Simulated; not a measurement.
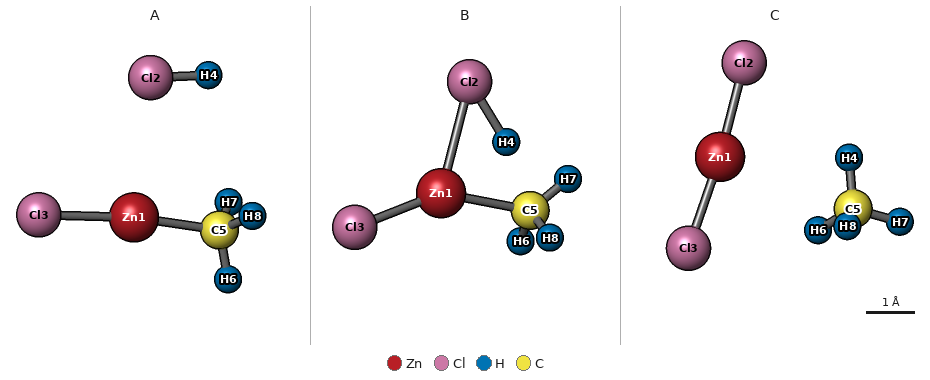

Three geometries of CH4Cl2Zn: a saddle point and the two minima that it joins, in shuffled order. A ball-and-stick model, seen at a tilt. Sticks join atoms that are closer than about 1.2 times the sum of their covalent radii (a little more with hydrogen).

Stationary points at PBE0-D4/def2-TZVP, single-point energies with CCSD(T)/CBS, PBE0-D4, B97M-V, BLYP-D4 (def2-TZVPP where no basis is named). The energies are electronic, without zero-point or thermal terms, and both ends are the minima reached downhill from the saddle, with any fragments still in contact. CCSD(T)/CBS stands for a frozen core with 3s3p of Cu, Zn: MP2 correlation extrapolated from def2-TZVPP and def2-QZVPP, CCSD(T) minus MP2 from the smaller set.

Identify the saddle point and describe the reaction.

Answer. Frame B is the saddle point. Counted by bonded pieces, C holds CH₄ + ZnCl₂ and A holds CH₃ClZn + HCl. From C over the saddle to A, bonds form: Zn1–C5 (3.20 → 2.05 → 1.93 Å), Cl2–H4 (3.09 → 1.52 → 1.28 Å). Bonds break: Zn1–Cl2 (2.09 → 2.47 → 3.02 Å), H4–C5 (1.09 → 1.55 → 3.36 Å). The saddle has one imaginary mode, 979i cm⁻¹. With CCSD(T)/CBS the barrier is 48.8 kcal/mol from C and 16.1 kcal/mol from A, and A lies 32.7 kcal/mol above C.

| level | barrier from C (kcal/mol) | barrier from A (kcal/mol) | A less C (kcal/mol) |
| --- | --- | --- | --- |
| CCSD(T)/CBS | 48.8 | 16.1 | 32.7 |
| PBE0-D4 | 44.1 | 13.0 | 31.1 |
| B97M-V | 48.4 | 15.9 | 32.5 |
| BLYP-D4 | 45.4 | 16.0 | 29.4 |

Against CCSD(T)/CBS, B97M-V comes closest on the barrier from C (−0.4 kcal/mol) and PBE0-D4 misses most (−4.7 kcal/mol).

Limits of the set-up: the start holds two separate molecules, 2.9 Å apart at their closest, whose relative position is a soft coordinate.

Wall time of the runs with 8 atoms in the input, where recorded: BLYP-D4/def2-TZVPP (3 runs), 2.2 to 2.8 s each; PBE0-D4/def2-TZVPP (3 runs), 4 to 4.9 s each; B97M-V/def2-TZVPP (3 runs), 6.5 to 8 s each; PBE0-D4/def2-TZVP vibrational analysis (3 runs), 2 to 2.3 min each. They ran on 8 threads of Intel Xeon at 2.5 GHz. Launch command: `dft run in.yaml --threads 8 --pin off --events-out ev --progress --plain --max-ram 19148MiB`. Each time covers all that its run computed. The hosts were shared with other jobs. The program was a development build.
